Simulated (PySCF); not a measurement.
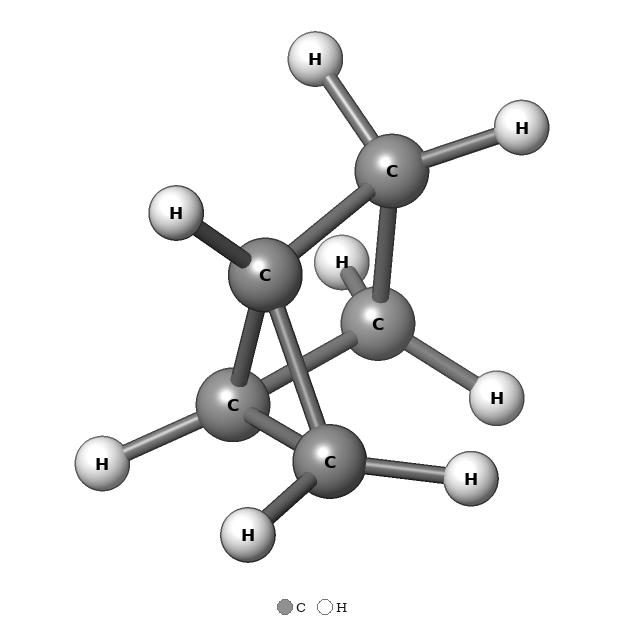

Geometry: a frame of a GFN2-xTB molecular-dynamics simulation, not a minimum. Level of theory: PBE0/def2-SVPD, gas phase (PySCF 2.14.0). Excitations: vertical, linear response.

Q: What is the brightest of the 5 lowest singlets?

A: 7.83 eV.

Q: Give the HOMO energy (Kohn–Sham orbital) at this level.

A: −7.55 eV.

Q: Estimate the mean static polarisability.

A: 55.0 bohr³.

Q: Give the LUMO energy (Kohn–Sham orbital) at this level.

A: 0.91 eV.

Timing: the TDDFT PBE0/def2-SVPD run behind this (13 atoms in its input) took 34 s on one thread (processor not recorded).
